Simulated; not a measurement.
**SnH5CBr3N2 (CH(NH2)2SnBr3): band gap by G0W0 on PBE**

How far does one-shot GW move the PBE gap of SnH5CBr3N2 (CH(NH2)2SnBr3)?

Method: PBE, then G0W0 on it, plane waves, PAW.

The structure was built from a prototype and need not be the compound's stable phase.

## (1) Starting point

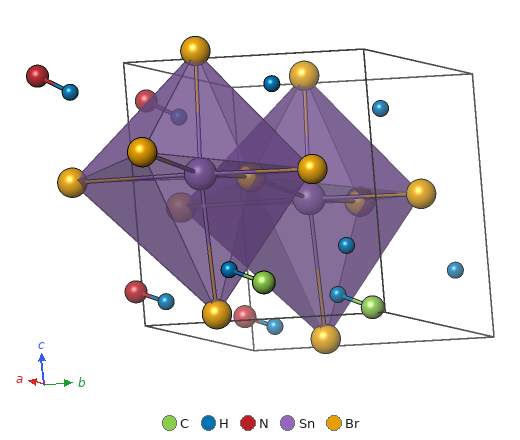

The cell as given, slightly off an axis (carbon green, hydrogen blue, nitrogen red, tin purple, bromine orange). 2×1×1 cells are drawn. Bonds to atoms that aren't drawn are left out. Some periodic images of atoms are drawn too.

Structure file:

```cif
data_structure
_symmetry_space_group_name_H-M 'P 1'
_symmetry_Int_Tables_number 1
_cell_length_a 5.9852
_cell_length_b 5.9771
_cell_length_c 5.9857
_cell_angle_alpha 90.359
_cell_angle_beta 80.598
_cell_angle_gamma 89.748
_cell_volume 211.25
loop_
_atom_site_label
_atom_site_type_symbol
_atom_site_fract_x
_atom_site_fract_y
_atom_site_fract_z
_atom_site_occupancy
C1 C 0.97754 0.93958 0.02431 1
H2 H 0.92059 0.77491 0.08656 1
N3 N 0.87983 0.02794 0.86472 1
N4 N 0.13874 0.03497 0.11455 1
H5 H 0.75733 0.94271 0.80010 1
H6 H 0.20940 0.95526 0.23652 1
H7 H 0.92740 0.17882 0.79131 1
H8 H 0.20723 0.18681 0.06272 1
Sn9 Sn 0.49275 0.49886 0.50535 1
Br10 Br 0.46463 0.50737 0.97445 1
Br11 Br 0.49858 0.96722 0.49885 1
Br12 Br 0.02486 0.50043 0.53770 1
```

The structure was relaxed with PBE-D3(BJ). The runs that relaxed it are not among those shown. The default PAW set here is soft_2. Its files were made with PBE.

## (2) The PBE band structure

Levels along a band path and on the mesh show where this functional puts the band edges.

This step: DFT, PBE, plane waves, PAW.

File input.yaml:

```yaml
crystal:
  lattice:
    - [5.9650402997, 0.0139485565, 0.4905424432]
    - [0.0139485565, 5.9770895952, -0.0193469738]
    - [0.4905424432, -0.0193469738, 5.9655557176]
  atoms:
    - { symbol: C, position: [-0.0224595485, 0.9395827893, 0.0243059134] }
    - { symbol: H, position: [-0.0794076576, 0.7749073919, 0.086559174] }
    - { symbol: "N", position: [0.8798313547, 0.0279401068, 0.8647150535] }
    - { symbol: "N", position: [0.138742556, 0.0349695132, 0.1145529407] }
    - { symbol: H, position: [0.7573282442, 0.9427134544, -0.1998994836] }
    - { symbol: H, position: [0.2094024073, 0.9552630306, 0.2365187075] }
    - { symbol: H, position: [0.9273978723, 0.1788159711, 0.7913101401] }
    - { symbol: H, position: [0.207232286, 0.1868091371, 1.0627159899] }
    - { symbol: Sn, position: [0.4927506775, 0.4988571491, 0.5053532406] }
    - { symbol: Br, position: [0.4646301024, 0.5073658856, -0.0255486707] }
    - { symbol: Br, position: [0.4985847295, -0.03278435, 0.498851885] }
    - { symbol: Br, position: [0.0248636346, 0.5004252111, 0.5377023858] }
kpoints:
  mp_grid: { grid: [4, 4, 4] }
  band_path:
    path:
      - [[0.0, 0.0, 0.0], [0.5, 0.0, 0.0], [0.5, 0.5, 0.0], [0.0, 0.0, 0.0], [0.5, 0.5, 0.5], [0.5, 0.0, 0.0]]
      - [[0.5, 0.5, 0.0], [0.5, 0.5, 0.5]]
    npoints: 10
hamiltonian:
  xc: pbe
scf:
  occupations: { method: fermi_dirac, width: 0.02 }
  n_extra_bands: 8
output:
  eigenvalues: true
  write_density: true
  write_potential: true
  elf: true
  volumetric_format: npy
```

On the command line:

```sh
dft run input.yaml --threads 3 --pin off --max-ram 92160MiB --backend cuda --events-out ev --progress --plain --runs-dir out --devices 1 --max-vram 13GiB  # rebuilt from the run's record
```

Numbers of over 12 decimals in the logs are rounded to 6 here.

What it wrote:

```text
scf.n_extra_bands = 8 over 27 filled bands (N_el = 54.0): the run solves 35 bands
GPUs: using 1 of 1 available (devices: 1).
Engine: dft, x86_64-unknown-linux-gnu
Pseudopotentials: kind: paw
Pseudopotential: C, paw, valence charge 4, recommended cutoff 420 eV (normal), C.paw
Pseudopotential: H, paw, valence charge 1, recommended cutoff 420 eV (normal), H.paw
Pseudopotential: N, paw, valence charge 5, recommended cutoff 420 eV (normal), N.paw
Pseudopotential: Sn, paw, valence charge 14, recommended cutoff 420 eV (normal), Sn.paw
Pseudopotential: Br, paw, valence charge 7, recommended cutoff 420 eV (normal), Br.paw
Functional definition: PBE
  parameter kappa = 0.804
  parameter beta = 0.066725
  exchange = pbe_x(kappa = kappa, mu = beta*pi^2/3)
  correlation = pbe_c(beta = beta)
device memory: the entry about to start is reckoned to put 3.9 GiB on a device that reports 38.9 GiB free (of which the cap on the GPU budget leaves the run 13.0 GiB)
GPU FFT provider: cuFFT
GPU libraries: cuBLAS 13.8.2, cuFFT 12.4.0, cuSOLVER 12.3.4
Crystal: 12 atoms, lattice volume = 211.251 Å³
Basis set: ecut = 420 eV, 4089 PW (Γ)
Bands: 35, of which v1, the nominal top of the filled ones, is band 27 counted from 1 (26 counted from 0)
Symmetry: 1 space group operations
Space group: P1 (ITA 1), of the structure as read, at distance tolerance 6.0e-5 Å
k-points: 36 of 64 (time reversal used)
Non-local potential: C, projectors of the file, l = 0: 2, l = 1: 2, l = 2: 1
Non-local potential: H, projectors of the file, l = 0: 2, l = 1: 1
Non-local potential: N, projectors of the file, l = 0: 2, l = 1: 2, l = 2: 1
Non-local potential: Sn, projectors of the file, l = 0: 2, l = 1: 2, l = 2: 2, l = 3: 2
Non-local potential: Br, projectors of the file, l = 0: 2, l = 1: 2, l = 2: 2
PAW form: soft (Blöchl's): semilocal exchange-correlation on the pseudo side does not see the compensation charge
PAW one-centre angular grid: C, 110 points (default); XC on 64 Gauss nodes
PAW one-centre angular grid: H, 110 points (default); XC on 64 Gauss nodes
PAW one-centre angular grid: N, 110 points (default); XC on 64 Gauss nodes
PAW one-centre angular grid: Sn, 590 points (default); XC on 64 Gauss nodes
PAW one-centre angular grid: Br, 110 points (default); XC on 64 Gauss nodes
Initial density: superposition of atomic densities (neutral atoms: chi_scale 0, normalization atom), corrected by the library's trained network
Initial wavefunctions: pseudopotential atomic-orbital guess
GPU buffer pool allocated for 81000 grid points (all kernels)
GPU transforms: local potential and band sums: pruned to the plane-wave sphere, on 45×40×45
Functional: x = pbe(κ = 0.804, μ = 0.219515), c = pbe(β = 0.066725)
SCF iter   1: F=—  HF=-15477.666458 eV  |F-HF|=—  |Δ(HF+E_count)|=         —  Δρ=3.08e-3  dr2=3.27e-2  ethr=1.77e-3  ⟨swp⟩=8.4  Hψ=6621  notcnv=0  defer=5
preconditioner: auto → Resta (q_TF=auto, 2.173 Å⁻¹)  ε∞=3.2  [insulator: Δε(μ)=1.433 eV  Ē_g=10.885 eV  σ=0.020 eV  W_gap=1.00  n_scr=32 (ndim 8)  ℏωp=16.2 eV  f_vac=0.075  D(μ)=0.00/eV (n_scr^D=0)  ε∞_Penn≈3.2]
SCF iter   2: F=—  HF=-15477.659502 eV  |F-HF|=—  |Δ(HF+E_count)|=   6.96e-3  Δρ=1.44e-3  dr2=7.85e-3  ethr=6.06e-5  ⟨swp⟩=2.3  Hψ=2260  notcnv=0  defer=115
SCF iter   3: F=—  HF=-15477.657117 eV  |F-HF|=—  |Δ(HF+E_count)|=   2.38e-3  Δρ=4.20e-4  dr2=9.31e-4  ethr=1.45e-5  ⟨swp⟩=2.1  Hψ=1930  notcnv=0  defer=115
SCF iter   4: F=—  HF=-15477.656972 eV  |F-HF|=—  |Δ(HF+E_count)|=   1.45e-4  Δρ=2.25e-4  dr2=1.17e-4  ethr=1.72e-6  ⟨swp⟩=2.0  Hψ=2033  notcnv=0  defer=115
SCF iter   5: F=—  HF=-15477.656988 eV  |F-HF|=—  |Δ(HF+E_count)|=   1.64e-5  Δρ=1.15e-4  dr2=2.93e-5  ethr=2.17e-7  ⟨swp⟩=2.0  Hψ=1857  notcnv=0  defer=115
SCF iter   6: F=—  HF=-15477.657000 eV  |F-HF|=—  |Δ(HF+E_count)|=   1.19e-5  Δρ=3.04e-5  dr2=2.06e-6  ethr=5.42e-8  ⟨swp⟩=2.0  Hψ=1830  notcnv=0  defer=115
SCF iter   7: F=—  HF=-15477.657002 eV  |F-HF|=—  |Δ(HF+E_count)|=   1.65e-6  Δρ=1.51e-5  dr2=4.93e-7  ethr=3.81e-9  ⟨swp⟩=2.0  Hψ=1926  notcnv=0  defer=115
SCF iter   8: F=-15477.657002 eV  HF=-15477.657002 eV  |F-HF|=4.89e-8  |Δ(HF+E_count)|=   1.64e-7  Δρ=4.70e-6  dr2=5.16e-8  ethr=1.85e-10  ⟨swp⟩=8.9  Hψ=5094  notcnv=0
SCF 1 converged in 8 iterations: F = -15477.657002 eV  dr2 = 5.16e-8
  greatest PAW one-centre occupation: 0.992 electrons in one spin orbital (limit 2), on the Sn atom at site 8 (counted from 0), in its partial waves of l = 2
device memory: the entry about to start is reckoned to put 2.7 GiB on a device that reports 38.9 GiB free (of which the cap on the GPU budget leaves the run 13.0 GiB)
NSCF: frozen V_eff on 62 k-points
SCF converged after 8 iterations
Free energy (F): -15477.657002 eV
Harris-Foulkes:  -15477.657002 eV  (|F-HF|=4.89e-8)
Internal energy: -15477.657002 eV  (E = F + TS)
E sigma→0 (E₀):  -15477.657002 eV
Fermi energy:    3.547087 eV
--- Per-component energies (eV) ---
  E_band       = -393.470063
  E_kinetic    = 1006.961648
  E_local      = -3212.142877  (includes V_loc(G=0)·N_el)
  E_nonlocal   = 305.937358
  E_hartree    = 1305.855787
  E_xc         = -1386.237671
  E_vxc        = -672.192968  (∫ρ·V_xc dr)
  E_paw        = -11230.635702  (= ΣΔE_a)
  E_vpaw       = -433.741556  (= ΣTr[D̂ρ^β])
  E_aug_tail   = -0.006171  (compensation charges beyond the density's cutoff)
  E_ewald      = -2267.389374
  E_smearing   = -0.000000  (= −TS)
  E_closure    = -0.000000  (closes the sum)
  Σ components = -15477.657002   (vs F -15477.657002, Δ=0.00e0)
--- Band table (eV; the first three rows and the last of 36) ---
  k-point 0: bands = [... 23 lower, 0.7606, 0.8052, 0.8330, 1.2104, 5.6842, 6.6361, 7.5596, 8.1428, ... 4 higher]
  k-point 1: bands = [... 23 lower, 0.6953, 0.7825, 0.8817, 1.1957, 5.7127, 6.3835, 7.1089, 7.7228, ... 4 higher]
  k-point 2: bands = [... 23 lower, 0.6872, 0.7693, 0.9155, 1.5100, 5.0837, 5.7311, 7.4475, 7.7520, ... 4 higher]
  k-point 35: bands = [... 23 lower, 1.0324, 1.1544, 1.2146, 2.8412, 4.2530, 4.4542, 4.6461, 5.7055, ... 4 higher]
```

The job ended after 11 s (1 × NVIDIA H100 80GB HBM3 (shared by 6 runs) with 3 threads of AMD EPYC 7R13 (Zen 3), shared host; peak memory 1.1 GiB; 28 s of CPU time).

Numbers from this step:

```
filled bands         : 27
gap                  : 1.412 eV
valence top at       : R
conduction bottom at : R
least direct gap     : 1.412 eV
```

Over mesh and path the gap is 1.412 eV, direct, at k = (0.500, 0.500, 0.500).

The electronic bands at the labelled points (eV, zero at the top of the highest nominally filled band):

```
    point  band 24  band 25  band 26  band 27  band 28  band 29  band 30  band 31
        Γ    -2.08    -2.04    -2.01    -1.63     2.84     3.79     4.72     5.30
        X    -2.17    -2.06    -1.94    -1.34     2.27     2.87     4.58     4.92
        M    -2.23    -2.03    -1.71    -0.49     1.83     1.92     2.94     4.36
        Γ    -2.08    -2.04    -2.01    -1.63     2.84     3.79     4.72     5.30
        R    -1.81    -1.69    -1.63     0.00     1.41     1.61     1.80     2.86
        X    -2.17    -2.06    -1.94    -1.34     2.27     2.87     4.58     4.92
jump to M    -2.23    -2.03    -1.71    -0.49     1.83     1.92     2.94     4.36
        R    -1.81    -1.69    -1.63     0.00     1.41     1.61     1.80     2.86
```

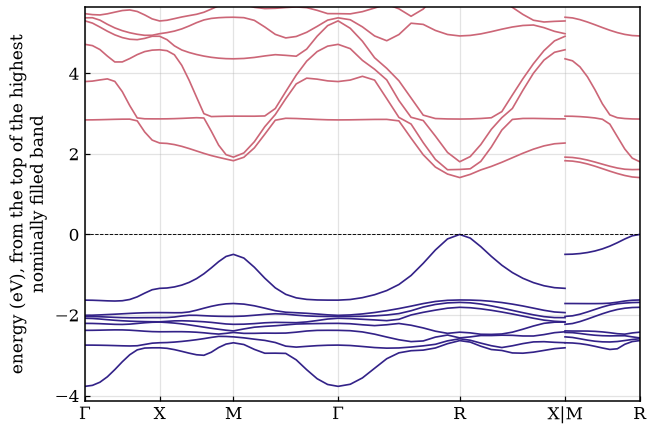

Electronic bands along the path; lines of filled and empty bands in two colours.

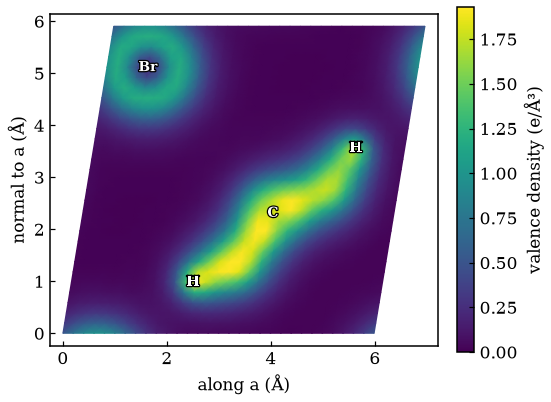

Valence density in the ac plane at fractional y = 0.940, with atoms of C and H and Br within 0.2 Å of it. It is the smooth field of the valence electrons, not physical close to the nuclei. The map starts off the cell's origin, so that atoms lie inside it.

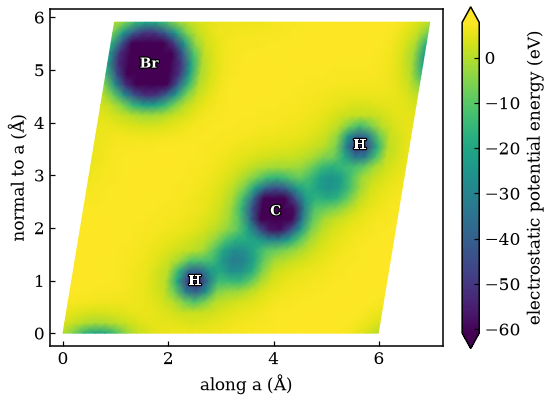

Electrostatic potential energy in the ac plane at fractional y = 0.940, with atoms of C and H and Br within 0.2 Å of it. With pseudopotentials it is smooth inside the atoms' cores, unlike the true potential. The map starts off the cell's origin, so that atoms lie inside it.

(Part 1 of 2 ends here.)

[Paths, hosts, dates, memory and timing lines, banners, echoed tables and standing remarks are left out of the program output.]

[Logs are printed without paths, hosts, clocks, repeated set-up lines and the standing remarks that a program may print on its own settings, such as how far it seeks lower states.]

[Runs of the session that timed out or met a known fault of the program may be left out.]

[Cells called generated may have been cut or substituted from an entry of the Crystallography Open Database or the Materials Project.]

[Hosts, paths, dates, database ids (printed as entryN), source tags and the programs' standing remarks are cut or masked in the printed files.]

[Where an RPA ε∞ is given, it is that of the G0W0 mesh and is not shown converged in it. Names of k-points follow the symmetry that the program found, which can be lower than the space group named. Band edges on a path are those of the sampled points; other points can move an edge, and change direct to indirect where valleys lie close.]

[Hybrid gaps are those of their k-mesh and are not shown converged in it.]
